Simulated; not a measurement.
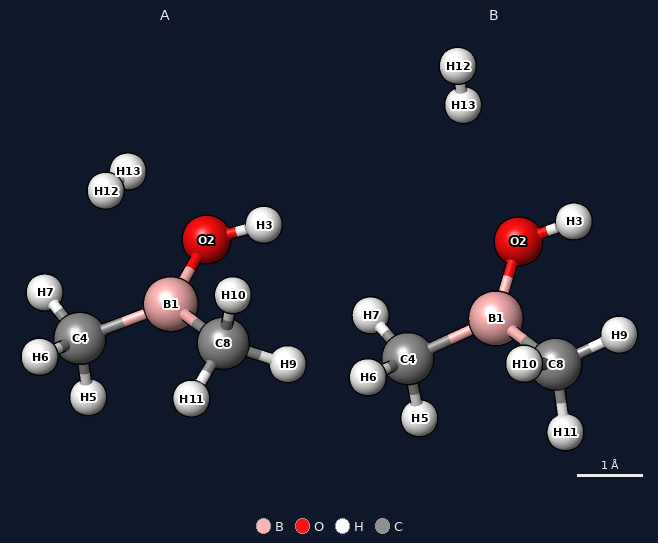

Two geometries of C2H9BO, drawn at one scale. One is the start of a relaxation, the other its converged end. Style: ball-and-stick. Shown at a tilt.

All numbers below come from an electronic-structure code, RKS B3LYP-D4/6-31G*. (no spin polarisation; force threshold 0.03 eV/Å; at most 50 steps)

Which one is relaxed?

Answer. Structure B is the relaxed one. The run was meant to prepare an end point of a later path (reaction) calculation, from a guessed geometry; whether the relaxed structure still is that end point isn't judged here. The energy falls by 25.8 kJ/mol in 25 accepted moves (28 points after the start). Largest force component: 1.2 eV/Å at the start, 0.024 eV/Å at the end. The line search rejected the trial steps at points 7, 11, 23 of the run, counted from 0. The forces were under the threshold at step 18 (counted from 0), but the run went on from there. The atom that moves furthest after the best rigid fit is H12 (1.99 Å). By element the largest moves are H 1.99 Å, O 0.38 Å, C 0.34 Å, B 0.24 Å. Some distances before and after: H12–H13 0.707 → 0.744 Å, B1–O2 1.390 → 1.370 Å. Among the angles between lasting bonds that change: B1–C8–H9 111.5° → 114.7°. Among other motions, groups turn about B1–C8 by about 45°.

Limits of the set-up: the start holds two separate molecules, 2.2 Å apart at their closest, whose relative position is a soft coordinate.

Run time: the B3LYP-D4/6-31G* relaxation behind this (13 atoms in its input) needed 97 s on one thread of Arm Neoverse V1, with a peak memory of 0.15 GiB. Launch command: `dft run input.yaml --threads 1 --pin off --max-ram 2048MiB --backend cpu --events-out ev --progress --plain --runs-dir out`. The host was shared with other jobs. The program was a development build.
